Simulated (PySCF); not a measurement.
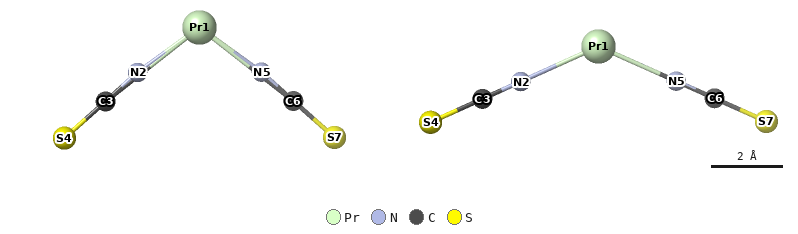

Two geometries of PrC2N2S2 (charge +1), drawn at one scale. One is the start of a relaxation, the other its converged end. Style: ball-and-stick. Shown face on.

Computed with RKS PBE0, Pr lcecp-1-SVP with ECP48, N def2-SVP, C def2-SVP, S def2-SVP; non-relativistic Hamiltonian with scalar-relativistic core potentials; density fitting (PySCF 2.14.0). Set-up: symmetry kept (C2v).

Which geometry has the lower energy?

The left one is the relaxed one. The energy falls by 1.040 eV in 16 geometry steps. Largest force component: 4.2 eV/Å at the start, 0.02 eV/Å at the end. The largest moves after the best rigid fit, 1.03 Å, are those of S4 and S7. Largest moves by element: S 1.03 Å, C 0.63 Å, Pr 0.54 Å, N 0.52 Å. Some distances before and after: Pr1–N2 2.413 → 2.163 Å, Pr1–C3 3.603 → 3.379 Å, C3–S4 1.610 → 1.556 Å, N2–C3 1.190 → 1.220 Å. Among the angles between lasting bonds that change: N2–Pr1–N5 131.8° → 108.4°, Pr1–N5–C6 180.0° → 173.8°.

The PySCF run behind this (7 atoms in its input) took 1.9 min of wall time on 2 threads of Arm Neoverse V1. The host was shared, so the time is rough.
